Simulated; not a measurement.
# Scatterers in a linear Ge chain, part 2 of 6

Which defect blocks the current most, and in which spin?

DFT RPBE, plane waves, PAW; relaxation of a chain's period (the session's first sound run).

So far. Step 2 (Relaxation of atoms and period): The cell's length comes to 2.374 Å with no moment.

## 3. The perfect wire

This step: DFT RPBE, plane waves, PAW; channels and complex bands of a perfect chain.

At the relaxed period the Bloch states of the perfect chain are found at each energy: those that move forward count the open channels, and those that decay describe how a disturbance dies away inside the wire itself. An energy step of 0.035 eV is under the 0.039 eV that the program asks for its thermal average at 300 K.

The input, input.yaml:

```yaml
crystal:
  lattice:
    - [7.5, 0.0, 0.0]
    - [0.0, 7.5, 0.0]
    - [0.0, 0.0, 2.3740985488]
  atoms:
    - { symbol: Ge, position: [0.5, 0.5, 0.0] }
kpoints:
  mp_grid: { grid: [1, 1, 34] }
scf:
  occupations: { method: fermi_dirac, width: 0.05 }
hamiltonian:
  xc: rpbe
output:
  transmission:
    e_range: [-2, 2]
    de: 0.035
    kmesh: [1, 1]
    reduced_basis: true
    leads: [[0, 0]]
```

Command:

```console
dft run input.yaml --threads 4 --pin off --max-ram 8192MiB --backend cpu --events-out ev --progress --plain --runs-dir out
```

Numbers of over 12 decimals in the logs are rounded to 6 here.

What it wrote:

```text
[...]
Crystal: 1 atoms, lattice volume = 133.543 Å³
Basis set: ecut = 420 eV, 2599 PW (Γ)
Bands: 11, of which v1, the nominal top of the filled ones, is band 7 counted from 1 (6 counted from 0)
Symmetry: 16 space group operations
[...]
k-points: 18 of 34
[...]
SCF iter   1: F=—  HF=-4299.322129 eV  |F-HF|=—  |Δ(HF+E_count)|=         —  Δρ=2.05e-3  dr2=6.04e-3  ethr=1.77e-3  ⟨swp⟩=5.8  Hψ=1178  notcnv=0
[...]
SCF iter   6: F=-4299.321273 eV  HF=-4299.321273 eV  |F-HF|=5.53e-8  |Δ(HF+E_count)|=   9.06e-7  Δρ=5.90e-6  dr2=6.76e-8  ethr=7.14e-10  ⟨swp⟩=3.3  Hψ=929  notcnv=0
SCF 1 converged in 6 iterations: F = -4299.321273 eV  dr2 = 6.76e-8
[...]
transmission: 3 of 18 steps passed
transmission: 6 of 18 steps passed
[...]
transmission: 18 of 18 steps passed
SCF converged after 6 iterations
Free energy (F): -4299.321273 eV
[...]
Internal energy: -4299.314058 eV  (E = F + TS)
E sigma→0 (E₀):  -4299.317666 eV
Entropy (-TS):   -0.007215 eV (-7.215 meV/atom)
Fermi energy:    -2.505365 eV
[...]
--- Band table (eV; the first three rows and the last of 18) ---
  k-point 0: bands = [... 3 lower, -26.7745, -26.7745, -12.3591, -3.6141, -3.6141, 0.7407, 2.3315, 3.7374]
  k-point 1: bands = [... 3 lower, -26.7765, -26.7765, -12.3370, -3.5900, -3.5900, 0.7633, 2.3545, 3.7601]
  k-point 2: bands = [... 3 lower, -26.7824, -26.7824, -12.2707, -3.5179, -3.5179, 0.8310, 2.4233, 3.8283]
  k-point 17: bands = [... 3 lower, -26.8641, -26.6513, -5.7246, -5.6484, 1.6671, 1.6671, 5.3111, 5.3111]
--- Transmission ---
  basis      : 497 plane waves across, 3 finite elements along
  points     : 1, standing for a mesh of 1 x 1
  filling    : by the input's occupations and mesh, since the crystals that have channels conduct as metals do. If one of these is a semiconductor, that mesh has misplaced its level
  energies   : 115 from -2.000000 to 1.990000 eV about the Fermi level, 0.035000 eV apart; the leads are filled to 0.000000 eV, and channels, transmission and decay are at -0.005000 eV
  crystal 0  : Ge1, at the sites [0, 0], period 2.3741 Å: whole cells are its period
    offset         : up to 0.0000 Å between an atom of the period and one for which it stands
    filled         : 35.6 meV over the level at which it is neutral
    channels       : 3.000000e0 a spin
    conductance    : 4.1323e14 S/m² at 300 K; may be off by some 0.0 % by where its bands' edges are placed, 0.0 % from the distance to neutral
```

The job ended after 4.4 s (4 threads of Intel Xeon Platinum 8559C (Emerald Rapids), shared host; peak memory 0.48 GiB; 14 s of CPU time).

The column dr2 measures how far the density is from self-consistency, as an energy; F and HF (Harris–Foulkes) agree once it is small.

This step gave:

| Item | Value |
| --- | --- |
| energy at zero smearing | -4299.3177 eV |
| channels at the energy nearest the Fermi level, one spin | 3 |
| conductance of the lead as this run defines it | 3.000 G₀ |
| band gap | 0 eV |

Open channels of the lead, one spin against energy, zero at the Fermi level:

```
energy (eV)  open channels of the lead, one spin
     -2.000                                    1
     -1.790                                    1
     -1.615                                    1
     -1.405                                    1
     -1.195                                    1
     -0.985                                    3
     -0.810                                    3
     -0.600                                    3
     -0.390                                    3
     -0.215                                    3
     -0.005                                    3
      0.205                                    3
      0.415                                    3
      0.590                                    3
      0.800                                    3
      1.010                                    3
      1.185                                    3
      1.395                                    3
      1.605                                    3
      1.815                                    3
```

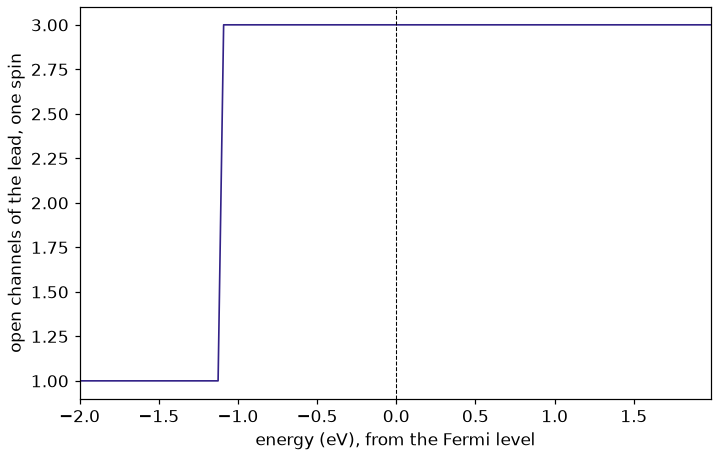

Open channels of the lead, one spin, plotted against energy.

The slowest values at each energy, most degenerate partners merged, listed up to 1.5 1/Å. Table of Im kz of the slowest decaying states by energy, zero at the Fermi level:

```
energy (eV)  decay 1 (Å⁻¹)  decay 2 (Å⁻¹)  decay 3 (Å⁻¹)  decay 4 (Å⁻¹)
    -2.0000          0.471           1.18           1.34           1.48
    -1.7550          0.402           1.16           1.32           1.46
    -1.5100          0.317           1.13           1.30           1.44
    -1.2650          0.198           1.10           1.27           1.42
    -0.9850           1.06           1.24           1.39           1.39
    -0.7400           1.03           1.21           1.37           1.37
    -0.4950          0.999           1.19           1.34           1.34
    -0.2500          0.966           1.16           1.32           1.32
    -0.0050          0.931           1.13           1.29           1.30
     0.2400          0.896           1.10           1.27           1.27
     0.4850          0.858           1.07           1.24           1.25
     0.7650          0.814           1.04           1.21           1.22
     1.0100          0.773           1.01           1.18           1.19
     1.2550          0.729          0.973           1.15           1.17
     1.5000          0.683          0.939           1.12           1.14
     1.7450          0.633          0.904           1.10           1.11
```

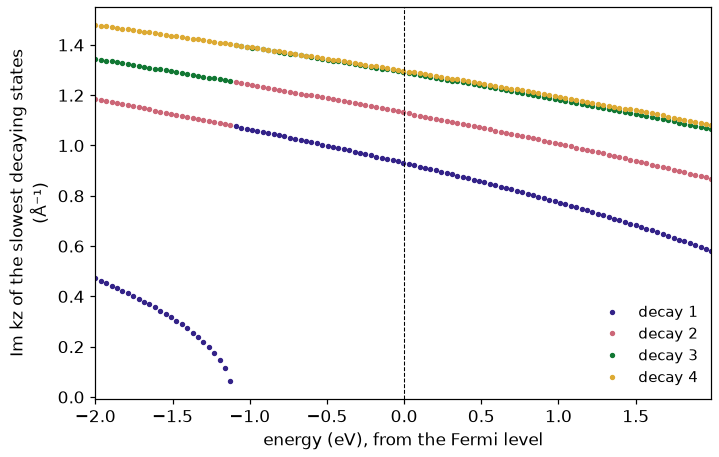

Im kz of the slowest decaying states against energy.

By hand: the program gives 4.1323 × 10^14 S/m² over the cell's cross-section of 56.25 Å² = 5.625 × 10^-19 m², so one cell conducts 2.324 × 10^-4 S. Divided by G0 = 2e²/h = 7.748 × 10^-5 S this is 3.00 G0, a resistance of 4.30 kΩ.

At the computed energy nearest the Fermi level there are 3 channels a spin, and the thermal average gives 3.00 G₀.

## 4. Relaxation of the scattering region, 14 atoms, defect one Ge replaced by Zn

This step: DFT RPBE, plane waves, PAW; relaxation of a junction in a chain, ends held.

System of this step: linear Ge chain, one Ge replaced by Zn. The cell holds 14 atoms: 13 Ge and 1 Zn. Its edges and angles: a = 7.500 Å, b = 7.500 Å, c = 33.273 Å, α = 90.0°, β = 90.0°, γ = 90.0°. Regions: held atoms, 7 atoms (7 Ge); free atoms, 7 atoms (6 Ge and 1 Zn). Vacuum lies along a and b. The structure's axis is c.

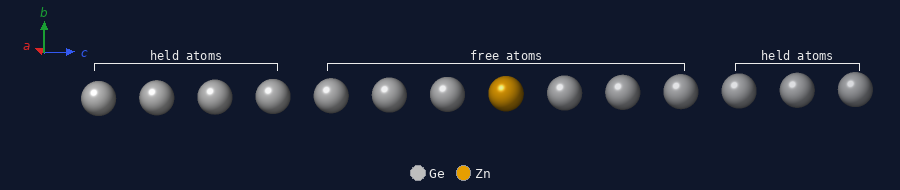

The cell of this step (germanium light grey, zinc orange).

7 atoms at the defect are free to relax, while 7 stay where the perfect chain has them, so that the ends still repeat as a lead.

The input, input.yaml:

```yaml
crystal:
  lattice:
    - [7.5, 0.0, 0.0]
    - [0.0, 7.5, 0.0]
    - [0.0, 0.0, 33.2733796832]
  atoms:
    - { symbol: Ge, position: [0.5, 0.5, 0.0] }
    - { symbol: Ge, position: [0.5, 0.5, 0.07135129] }
    - { symbol: Ge, position: [0.5, 0.5, 0.142702579] }
    - { symbol: Ge, position: [0.5, 0.5, 0.214053869] }
    - { symbol: Ge, position: [0.5, 0.5, 0.285405158] }
    - { symbol: Ge, position: [0.5, 0.5, 0.356756448] }
    - { symbol: Ge, position: [0.5, 0.5, 0.428107737] }
    - { symbol: Zn, position: [0.5, 0.5, 0.5] }
    - { symbol: Ge, position: [0.5, 0.5, 0.571892263] }
    - { symbol: Ge, position: [0.5, 0.5, 0.643243552] }
    - { symbol: Ge, position: [0.5, 0.5, 0.714594842] }
    - { symbol: Ge, position: [0.5, 0.5, 0.785946131] }
    - { symbol: Ge, position: [0.5, 0.5, 0.857297421] }
    - { symbol: Ge, position: [0.5, 0.5, 0.92864871] }
kpoints:
  mp_grid: { grid: [1, 1, 2] }
scf:
  occupations: { method: fermi_dirac, width: 0.05 }
hamiltonian:
  xc: rpbe
relax:
  constraints: [{ sites: [0, 1, 2, 3, 11, 12, 13] }]
  f_tol: 0.03
  max_steps: 40
```

What it wrote:

```text
[...]
Crystal: 14 atoms, lattice volume = 1871.628 Å³
Basis set: ecut = 420 eV, 36599 PW (Γ), exchange–correlation on 108×108×450 points (8 copies of the dense FFT grid, shifted against one another)
Bands: 117, of which v1, the nominal top of the filled ones, is band 97 counted from 1 (96 counted from 0)
Symmetry: 16 space group operations
[...]
k-points: 2
[...]
SCF iter   1: F=—  HF=-59214.691691 eV  |F-HF|=—  |Δ(HF+E_count)|=         —  Δρ=2.84e-3  dr2=1.42e0  ethr=1.77e-3  ⟨swp⟩=6.0  Hψ=846  notcnv=0
[...]
SCF iter   8: F=-59214.619312 eV  HF=-59214.619315 eV  |F-HF|=3.56e-6  |Δ(HF+E_count)|=   1.99e-6  Δρ=8.60e-6  dr2=5.89e-6  ethr=1.16e-8  ⟨swp⟩=3.0  Hψ=738  notcnv=0
SCF 1 converged in 8 iterations: F = -59214.619312 eV  dr2 = 5.89e-6
[...]
relax step   1: F+E_penalty+E_count = -59214.61931153 eV  Δ(F+E_penalty+E_count) = +0.000e0 eV  max|allowed force component| = 1.047e0 eV/Å  Δτ_max = 0.0000 Å  (8 SCF iters, dr2 threshold 2.25e-5 eV, accepted)
[...]
SCF iter   6: F=-59214.722188 eV  HF=-59214.722197 eV  |F-HF|=9.18e-6  |Δ(HF+E_count)|=   6.40e-6  Δρ=2.03e-5  dr2=1.81e-5  ethr=3.51e-8  ⟨swp⟩=4.0  Hψ=679  notcnv=0
SCF 2 converged in 6 iterations: F = -59214.722188 eV  dr2 = 1.81e-5
[...]
relax step   2: F+E_penalty+E_count = -59214.72218796 eV  Δ(F+E_penalty+E_count) = -1.029e-1 eV  max|allowed force component| = 3.833e-1 eV/Å  Δτ_max = 0.0411 Å  (6 SCF iters, dr2 threshold 6.85e-5 eV, accepted)
SCF iter   1: F=—  HF=-59214.741268 eV  |F-HF|=—  |Δ(HF+E_count)|=         —  Δρ=7.13e-4  dr2=8.74e-2  ethr=3.18e-4  ⟨swp⟩=3.0  Hψ=340  notcnv=0  defer=15
[...]
SCF iter   6: F=-59214.734871 eV  HF=-59214.734873 eV  |F-HF|=1.96e-6  |Δ(HF+E_count)|=   5.95e-7  Δρ=1.19e-5  dr2=5.63e-6  ethr=4.73e-9  ⟨swp⟩=4.0  Hψ=696  notcnv=0
SCF 3 converged in 6 iterations: F = -59214.734871 eV  dr2 = 5.63e-6
relax step   3: F+E_penalty+E_count = -59214.73487060 eV  Δ(F+E_penalty+E_count) = -1.268e-2 eV  max|allowed force component| = 6.761e-2 eV/Å  Δτ_max = 0.0227 Å  (6 SCF iters, dr2 threshold 9.18e-6 eV, accepted)
SCF iter   1: F=—  HF=-59214.735357 eV  |F-HF|=—  |Δ(HF+E_count)|=         —  Δρ=9.70e-5  dr2=1.51e-3  ethr=9.81e-6  ⟨swp⟩=1.5  Hψ=303  notcnv=0  defer=15
[...]
SCF iter   6: F=-59214.735238 eV  HF=-59214.735238 eV  |F-HF|=2.14e-8  |Δ(HF+E_count)|=   1.27e-8  Δρ=1.22e-6  dr2=5.81e-8  ethr=5.15e-11  ⟨swp⟩=4.0  Hψ=697  notcnv=0
SCF 4 converged in 6 iterations: F = -59214.735238 eV  dr2 = 5.81e-8
relax step   4: F+E_penalty+E_count = -59214.73523808 eV  Δ(F+E_penalty+E_count) = -3.675e-4 eV  max|allowed force component| = 1.162e-3 eV/Å  Δτ_max = 0.0031 Å  (6 SCF iters, accepted)
SCF converged after 6 iterations
Free energy (F): -59214.735238 eV
[...]
Internal energy: -59214.635499 eV  (E = F + TS)
E sigma→0 (E₀):  -59214.685369 eV
Entropy (-TS):   -0.099739 eV (-7.124 meV/atom)
Fermi energy:    -2.485627 eV
[...]
--- Forces (eV/Å), atoms counted from 1 ---
  atom   1  Ge     0.00000000     0.00000000     0.00000000
  atom   2  Ge     0.00000000    -0.00000000    -0.15589977
  atom   3  Ge    -0.00000000     0.00000000     0.18652115
  atom   4  Ge     0.00000000     0.00000000    -0.06690024
  atom   5  Ge    -0.00000000     0.00000000    -0.00012978
  atom   6  Ge    -0.00000000     0.00000000    -0.00116186
  atom   7  Ge     0.00000000     0.00000000     0.00008950
  atom   8  Zn    -0.00000000     0.00000000     0.00000000
  atom   9  Ge     0.00000000     0.00000000    -0.00008950
  atom  10  Ge    -0.00000000     0.00000000     0.00116186
  atom  11  Ge    -0.00000000     0.00000000     0.00012978
  atom  12  Ge     0.00000000    -0.00000000     0.06690024
  atom  13  Ge    -0.00000000     0.00000000    -0.18652115
  atom  14  Ge     0.00000000    -0.00000000     0.15589977
  max |Σ_I F_I| component: 2.78e-17 eV/Å
--- Relaxed structure (4 steps of the walk, 4 accepted, 0 SCFs on fresh bases) ---
  F+E_penalty+E_count = -59214.73523808 eV   max|allowed force component| = 1.162e-3 eV/Å
  atoms:
    - { symbol: Ge, position: [0.5, 0.5, 0.0] }
    - { symbol: Ge, position: [0.5, 0.5, 0.07135129] }
    - { symbol: Ge, position: [0.5, 0.5, 0.142702579] }
    - { symbol: Ge, position: [0.5, 0.5, 0.214053869] }
    - { symbol: Ge, position: [0.5, 0.5, 0.285995] }
    - { symbol: Ge, position: [0.5, 0.5, 0.358582] }
    - { symbol: Ge, position: [0.5, 0.5, 0.426708] }
    - { symbol: Zn, position: [0.5, 0.5, 0.5] }
    - { symbol: Ge, position: [0.5, 0.5, 0.573292] }
    - { symbol: Ge, position: [0.5, 0.5, 0.641418] }
    - { symbol: Ge, position: [0.5, 0.5, 0.714005] }
    - { symbol: Ge, position: [0.5, 0.5, 0.785946131] }
    - { symbol: Ge, position: [0.5, 0.5, 0.857297] }
    - { symbol: Ge, position: [0.5, 0.5, 0.928649] }
```

Run time: 15 s. Hardware: 4 threads; peak memory 2.6 GiB.

Relaxation path:

```
step  energy less that of the first step (eV)  largest force component (eV/Å)
   1                                   0.0000                          1.0466
   2                                  -0.1029                          0.3833
   3                                  -0.1156                          0.0676
   4                                  -0.1159                          0.0012
```

Forces are held to the 16 operations that the run works with; a distortion that breaks them can't arise in this run.

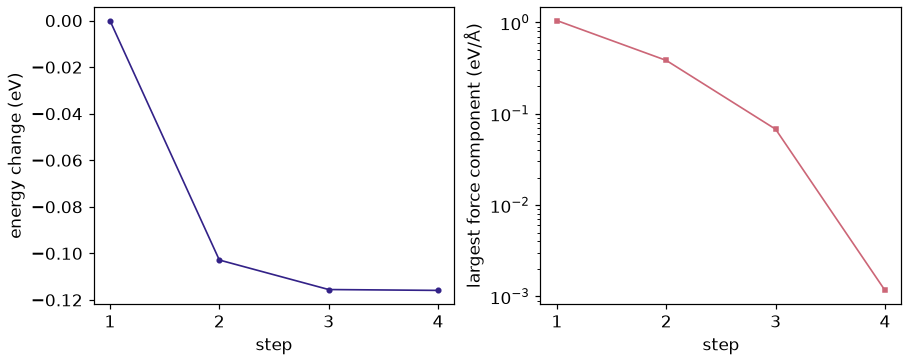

Energy and largest force along the relaxation.

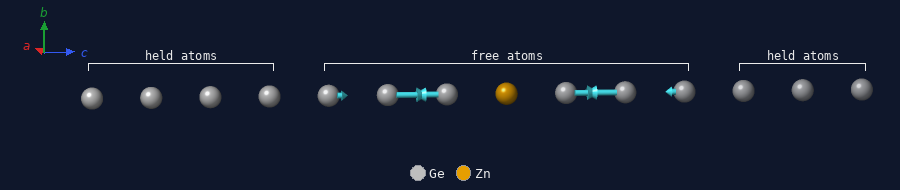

Displacements in the relaxation, exaggerated; the longest in the cell stands for 0.06 Å.

The atoms that moved most (Å):

```
atom     dx     dy      dz  length
Ge10  0.000  0.000  -0.061   0.061
 Ge6  0.000  0.000   0.061   0.061
 Ge9  0.000  0.000   0.047   0.047
 Ge7  0.000  0.000  -0.047   0.047
Ge11  0.000  0.000  -0.020   0.020
 Ge5  0.000  0.000   0.020   0.020
```

This step gave:

```yaml
energy_at_zero_smearing: -59214.6854 eV
```

The largest force component on a free atom ends at 0.001 eV/Å, under the limit of 0.03. Zn ends nearest to Ge at 2.44 Å and Ge at 2.44 Å.

(Continued in part 3 of 6.)

[Logs are printed without paths, hosts, clocks, repeated set-up lines and the standing remarks that a program may print on its own settings, such as how far it seeks lower states.]

[Hosts, paths, dates, database ids (printed as entryN), source tags and the programs' standing remarks are cut or masked in the printed files.]
